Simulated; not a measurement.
**RbBr (SMILES [Br][Rb]) at HSE06-D3(BJ)/x2c-SVPall (sfX2C, accuracy low)**

What is the adiabatic electron affinity of RbBr at HSE06-D3(BJ)/x2c-SVPall (sfX2C, accuracy low)? 

The results are computed with an electronic-structure code.

9 further runs of the same task are left out: 4 that didn't finish, 5 set aside as unsound or not needed.

## (1) The molecule

RbBr: 2 atoms, total charge 0, spin state singlet. SMILES: `[Br][Rb]`. The bond length is the measured one. The run starts from this shape.

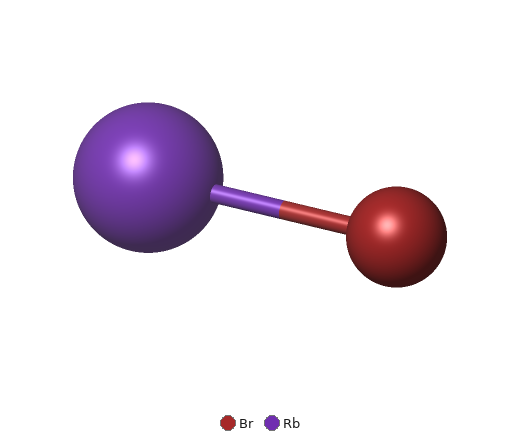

Viewed from a chosen angle; bromine red, rubidium purple.

## (2) A structure relaxation at HSE06-D3(BJ)/x2c-SVPall (sfX2C, accuracy low)

Contents of molecule.yaml:

```yaml
basis:
  gaussian: {orbitals: x2c-SVPall.json}
crystal:
  periodic: [false, false, false]
  atoms:
    - symbol: Br
      position_ang: [0.000000, 0.000000, 0.000000]
    - symbol: Rb
      position_ang: [0.000000, 0.000000, 2.944744]
hamiltonian: {xc: hse06, dispersion: d3bj}
accuracy: low
relax: {}
```

The basis set x2c-SVPall is read from a file made from the Basis Set Exchange's data (not shown).

Started as:

```
$ dft run molecule.yaml --threads 1 --pin off --max-ram 2610MiB --events-out events.jsonl --progress --plain --runs-dir runs
```

What it wrote:

```text
Warning: RAYON_NUM_THREADS=1 ignored (pool sized by the plan → 1); use --threads N
The last accepted step is kept in runs//last_step.txt (removed where the run ends without a failure and the disk answers)
[... 44 lines left out ...]
Total energy: -152003.79390718 eV, -5586.0363942169 hartree
[... 3 lines left out ...]
Dipole moment:    -0.000000     0.000000     2.085639 e Å
```

Wall time 20 s (1 thread of Arm Neoverse V1, shared host).

Steps, from the record of the run:

| step | energy from the first frame kept (eV) | largest force (eV/Å) |
| --- | --- | --- |
| 1 | 0.0000 | 0.2788 |
| 2 | -0.0080 | 0.1093 |
| 3 | -0.0093 | 0.0145 |
| 4 | -0.0093 | 0.0005 |

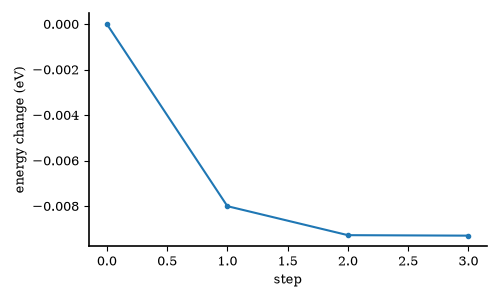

Energy along the run.

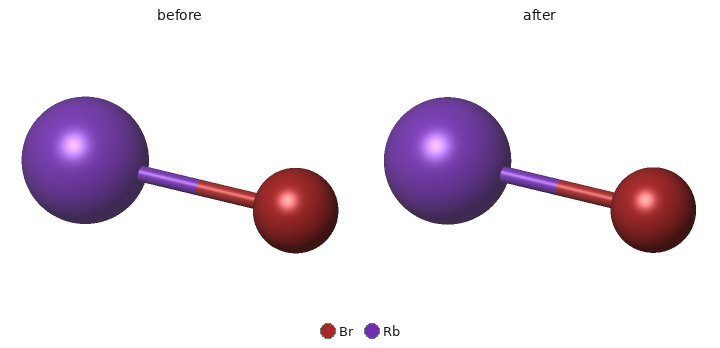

Before and after, at one scale.

After the run. Bond lengths: Br1–Rb2 2.881 Å.

## (3) The doublet anion at the same level

Contents of molecule.yaml:

```yaml
crystal:
  periodic: [false, false, false]
  atoms:
    - symbol: Br
      position_ang: [0.000000, 0.000000, 0.000000]
    - symbol: Rb
      position_ang: [0.000000, 0.000000, 2.944744]
basis:
  gaussian: {orbitals: x2c-SVPall.json}
total_charge: -1
magnetization: {spin_polarized: true, initial_magnetization: 1}
hamiltonian: {xc: hse06, dispersion: d3bj}
accuracy: low
relax: {}
```

The basis set x2c-SVPall is read from a file made from the Basis Set Exchange's data (not shown).

Started as:

```
$ dft run molecule.yaml --threads 1 --pin off --max-ram 2610MiB --events-out events.jsonl --progress --plain --runs-dir runs
```

What it wrote:

```text
Warning: RAYON_NUM_THREADS=1 ignored (pool sized by the plan → 1); use --threads N
[... 1 set-up line as earlier in the session ...]
[... 45 lines left out ...]
Total energy: -152004.32725148 eV, -5586.0559942584 hartree
[... 3 lines left out ...]
Dipole moment:    -0.000000    -0.000000    -0.306855 e Å
```

Run time: 44 s. Hardware: 1 thread of Arm Neoverse V1, shared host; peak memory 0.34 GiB.

The path in brief:

```csv
step,energy from the first frame kept (eV),largest force (eV/Å)
1,0.0000,0.2749
2,-0.0081,0.1300
3,-0.0107,0.0175
4,-0.0107,0.0001
```

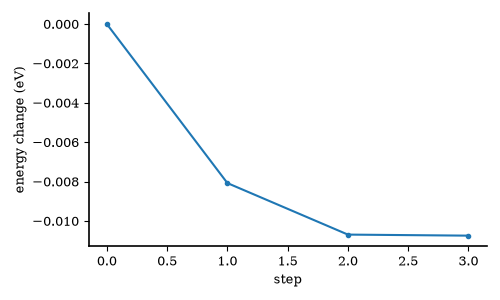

Energy along the run.

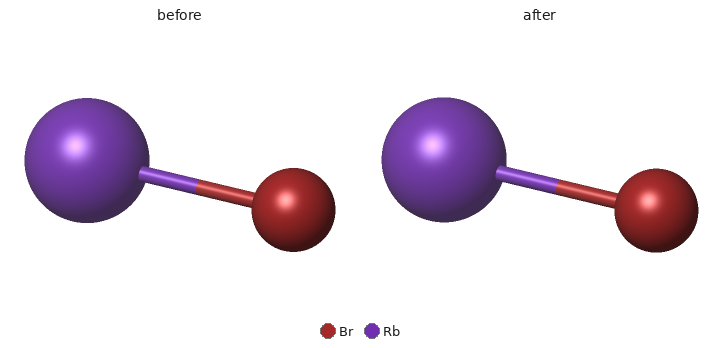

Before and after, at one scale.

After the run. Bond lengths: Br1–Rb2 3.027 Å.

## (4) Outcome

At HSE06-D3(BJ)/x2c-SVPall (sfX2C, accuracy low):

```
                                                              quantity           value
                                 singlet RbBr: total energy at the end  -5586.03639 Eh
                                           singlet RbBr: dipole moment         10.02 D
                                             singlet RbBr: bond length         2.881 Å
                                       singlet RbBr: dispersion energy    -2.69 kJ/mol
                                doublet anion: total energy at the end  -5586.05599 Eh
                                            doublet anion: bond length         3.027 Å
                                      doublet anion: dispersion energy    -2.68 kJ/mol
                                                   doublet anion: ⟨S²⟩           0.750
adiabatic electron affinity (to the doublet anion, no zero-point term)        0.533 eV
```

The adiabatic electron affinity (to the doublet anion, no zero-point term) is 0.53 eV (12.3 kcal/mol). The optimisation (singlet RbBr) took 3 steps and changed the energy by -0.009 eV. The accuracy setting (singlet RbBr) is loose, so the last digits carry no meaning. The optimisation (doublet anion) took 3 steps and changed the energy by -0.011 eV. The accuracy setting (doublet anion) is loose, so the last digits carry no meaning.
